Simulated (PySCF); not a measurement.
**Geometry relaxation of C2H7FSi**

C2H7FSi, SMILES C[SiH](C)F, computed with PBE0-D3(BJ)/def2-SVP geometry optimisation, gas phase (PySCF 2.14.0).

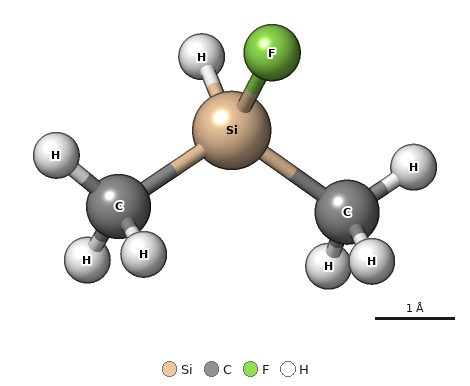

Figure 1. The structure as given in the input (ball-and-stick view, seen at a tilt). Bond lengths as drawn: C–H 1.07 to 1.11 Å, C–Si 1.86 to 1.88 Å, F–Si 1.64 Å and H–Si 1.47 Å.

## Input file
```
{"job": {"xc": "PBE0", "basis": "def2-SVP", "d3": "d3bj", "grid": 2, "kind": "geom", "shake": 0.01}, "charge": 0, "multiplicity": 1}
Si    -0.547001     0.113539    -0.411016
C     -0.692731    -0.619581     1.315255
C      1.207010     0.391568    -0.971580
F     -1.217923     1.609594    -0.343401
H     -1.382561    -0.570441    -1.413229
H     -1.725148    -0.669249     1.641789
H     -0.266799    -1.621324     1.346738
H     -0.131973    -0.012637     2.043243
H      1.271965     0.915207    -1.898560
H      1.777680     0.989067    -0.232635
H      1.740169    -0.554243    -1.066304
```

The first line tells a small driver script what to run in PySCF; the rest is the geometry in Å.

Hardware: 1 CPU thread, shared host.

Command:
```bash
OMP_NUM_THREADS=1 python <driver script> task.json out
```

## What the program printed
```
step   0  E = -469.29747823  max force = 0.026281
step   1  E = -469.29671193  max force = 0.020299
step   2  E = -469.29977798  max force = 0.005880
step   3  E = -469.30019732  max force = 0.001585
step   4  E = -469.30026723  max force = 0.001168
step   5  E = -469.30029065  max force = 0.000530
step   6  E = -469.30029433  max force = 0.000182
optimisation converged
```

## Trajectory as extended XYZ (Å, eV, eV/Å), 7 frames, from step=0 to step=6
```
11
Properties=species:S:1:pos:R:3:forces:R:3 step=0 energy=-12770.23484
Si   -0.5470    0.1135   -0.4110   -0.1176   0.8223   0.4792
C    -0.6927   -0.6196    1.3153    0.5956   0.3614  -0.4924
C     1.2070    0.3916   -0.9716    0.1605  -0.3778   1.3514
F    -1.2179    1.6096   -0.3434   -0.0136   0.0047   0.1038
H    -1.3826   -0.5704   -1.4132   -0.0389  -0.4405  -0.2035
H    -1.7251   -0.6693    1.6418   -0.5561  -0.0370   0.1179
H    -0.2668   -1.6213    1.3467    0.1045  -0.4615   0.0171
H    -0.1320   -0.0126    2.0432   -0.0115   0.0861  -0.0577
H     1.2720    0.9152   -1.8986   -0.0772   0.5289  -1.1461
H     1.7777    0.9891   -0.2326   -0.2571  -0.0988  -0.0280
H     1.7402   -0.5542   -1.0663    0.2114  -0.3878  -0.1418
11
Properties=species:S:1:pos:R:3:forces:R:3 step=1 energy=-12770.21399
Si   -0.2124    0.3872   -0.6043   -0.6472  -1.0438   0.3016
C    -1.3614   -0.4345    0.6187    0.1266   0.1971   0.3572
C     1.5466    0.0499   -0.0937    0.1590   0.4370  -0.6166
F    -0.5011    1.9888   -0.6328    0.1187   0.1078  -0.0553
H    -0.5331   -0.1915   -1.9463    0.2393   0.2695  -0.1237
H    -2.4451   -0.3518    0.4505    0.0607   0.0976  -0.1721
H    -1.1078   -1.5052    0.6986    0.0074   0.0263  -0.0695
H    -1.1383    0.0174    1.5994   -0.1210  -0.0727   0.1286
H     2.1492    0.5459   -0.8757    0.2904  -0.0769   0.2017
H     1.8159    0.4810    0.8772   -0.0523   0.1232   0.1163
H     1.8228   -1.0139   -0.0861   -0.1815  -0.0652  -0.0681
11
Properties=species:S:1:pos:R:3:forces:R:3 step=2 energy=-12770.29742
Si   -0.2202    0.3411   -0.5936   -0.1997  -0.3024   0.1270
C    -1.3758   -0.4392    0.6505    0.2028   0.0668   0.2076
C     1.5629    0.0689   -0.1245    0.1159   0.1919  -0.2725
F    -0.4923    1.9475   -0.6271   -0.0200   0.1616  -0.0152
H    -0.5007   -0.1742   -1.9672    0.0515   0.0288  -0.0137
H    -2.4476   -0.3226    0.4372    0.0175   0.0405  -0.1282
H    -1.1506   -1.5156    0.7260   -0.0497  -0.0217  -0.0222
H    -1.1809    0.0006    1.6447   -0.0386  -0.0337  -0.0442
H     2.2023    0.5670   -0.8746    0.0161  -0.0459   0.0861
H     1.8090    0.4979    0.8583   -0.0602  -0.0274   0.0374
H     1.8293   -0.9980   -0.1244   -0.0358  -0.0585   0.0380
11
Properties=species:S:1:pos:R:3:forces:R:3 step=3 energy=-12770.30883
Si   -0.2240    0.3293   -0.5864    0.0441   0.0246  -0.0172
C    -1.3691   -0.4411    0.6644    0.0757  -0.0359   0.0815
C     1.5675    0.0761   -0.1395    0.0507   0.0357  -0.0724
F    -0.4996    1.9402   -0.6225   -0.0391   0.0225   0.0061
H    -0.4938   -0.1743   -1.9657   -0.0272  -0.0230   0.0064
H    -2.4310   -0.3049    0.4140   -0.0081   0.0131  -0.0388
H    -1.1665   -1.5226    0.7367   -0.0428   0.0033  -0.0140
H    -1.1922   -0.0049    1.6610   -0.0142   0.0043  -0.0192
H     2.2212    0.5729   -0.8742   -0.0134  -0.0082   0.0126
H     1.7965    0.4975    0.8515   -0.0175  -0.0326   0.0219
H     1.8265   -0.9946   -0.1339   -0.0081  -0.0037   0.0331
11
Properties=species:S:1:pos:R:3:forces:R:3 step=4 energy=-12770.31073
Si   -0.2221    0.3277   -0.5846    0.0593   0.0600  -0.0268
C    -1.3649   -0.4423    0.6682    0.0242  -0.0324   0.0170
C     1.5724    0.0792   -0.1446    0.0056   0.0052  -0.0054
F    -0.5086    1.9381   -0.6197   -0.0212  -0.0216   0.0060
H    -0.4998   -0.1787   -1.9617   -0.0215  -0.0187   0.0098
H    -2.4224   -0.2959    0.4026   -0.0052   0.0093  -0.0045
H    -1.1765   -1.5260    0.7380   -0.0213   0.0009  -0.0056
H    -1.1957   -0.0068    1.6656   -0.0066   0.0068  -0.0019
H     2.2301    0.5755   -0.8747   -0.0051   0.0024  -0.0026
H     1.7950    0.4950    0.8506   -0.0044  -0.0140   0.0046
H     1.8280   -0.9925   -0.1344   -0.0037   0.0020   0.0094
11
Properties=species:S:1:pos:R:3:forces:R:3 step=5 energy=-12770.31137
Si   -0.2190    0.3275   -0.5841    0.0178   0.0272  -0.0079
C    -1.3619   -0.4433    0.6694    0.0011  -0.0121  -0.0110
C     1.5762    0.0816   -0.1468   -0.0086  -0.0013   0.0153
F    -0.5158    1.9360   -0.6178   -0.0052  -0.0191   0.0004
H    -0.5059   -0.1841   -1.9575   -0.0029  -0.0077   0.0033
H    -2.4167   -0.2878    0.3964   -0.0009   0.0071   0.0078
H    -1.1852   -1.5288    0.7369   -0.0043  -0.0001  -0.0004
H    -1.1968   -0.0087    1.6675   -0.0001   0.0003   0.0044
H     2.2356    0.5781   -0.8748    0.0019   0.0032  -0.0028
H     1.7955    0.4935    0.8508    0.0020   0.0012  -0.0027
H     1.8296   -0.9907   -0.1345   -0.0007   0.0013  -0.0064
11
Properties=species:S:1:pos:R:3:forces:R:3 step=6 energy=-12770.31147
Si   -0.2180    0.3274   -0.5842   -0.0006   0.0040   0.0004
C    -1.3615   -0.4436    0.6691   -0.0005  -0.0027  -0.0072
C     1.5771    0.0824   -0.1467   -0.0043   0.0018   0.0094
F    -0.5175    1.9349   -0.6180   -0.0031  -0.0056  -0.0022
H    -0.5068   -0.1866   -1.9563    0.0034  -0.0033   0.0008
H    -2.4159   -0.2841    0.3966    0.0001   0.0052   0.0053
H    -1.1888   -1.5298    0.7355   -0.0013  -0.0005  -0.0009
H    -1.1959   -0.0103    1.6678    0.0026  -0.0027   0.0029
H     2.2364    0.5794   -0.8744    0.0014   0.0017  -0.0005
H     1.7961    0.4936    0.8512    0.0017   0.0017  -0.0020
H     1.8303   -0.9899   -0.1353    0.0005   0.0005  -0.0059
```

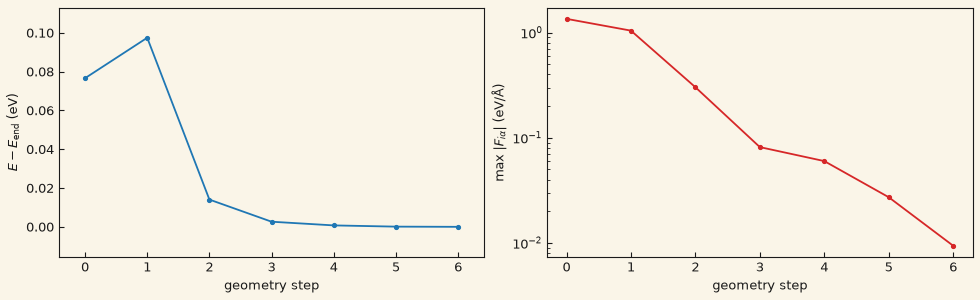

Figure 2. Progress of the relaxation, step by step (steps are counted from 0).

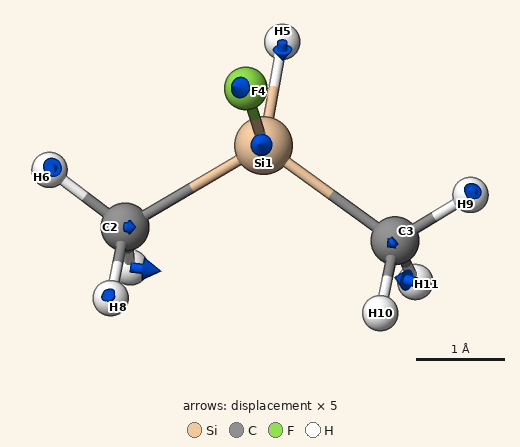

Figure 3. The starting structure with the displacements as blue arrows, magnified 5 times (ball-and-stick view, seen at a tilt). The two geometries are laid on each other by the best rigid fit. H7 moves most after the best rigid fit: 0.073 Å. Largest moves by element: H 0.073 Å, Si 0.066 Å, F 0.064 Å, C 0.028 Å. Among the contacts that change: C3–H9 1.067 → 1.101 Å, Si1–H5 1.473 → 1.493 Å, Si1–C2 1.881 → 1.864 Å, C2–H6 1.084 → 1.101 Å. Among the angles that change: F4–Si1–H5 102.7° → 106.5°, C3–Si1–F4 105.2° → 108.1°, C2–Si1–H5 113.5° → 110.9°. Over 6 geometry steps the energy falls by 0.077 eV. Largest force component: 1.4 eV/Å at the start, 0.0094 eV/Å at the end. (Atoms are counted from 1 in the order of the input.)

## Results in brief

```tsv
quantity	value
outcome	converged
total energy	−469.300294 hartree
dipole moment	1.94 D
point group	Cs
wall time	59 s
peak memory	0.5 GiB
```

Hardware used: one thread of Intel Xeon Platinum 8175M. The machine was shared with other jobs.
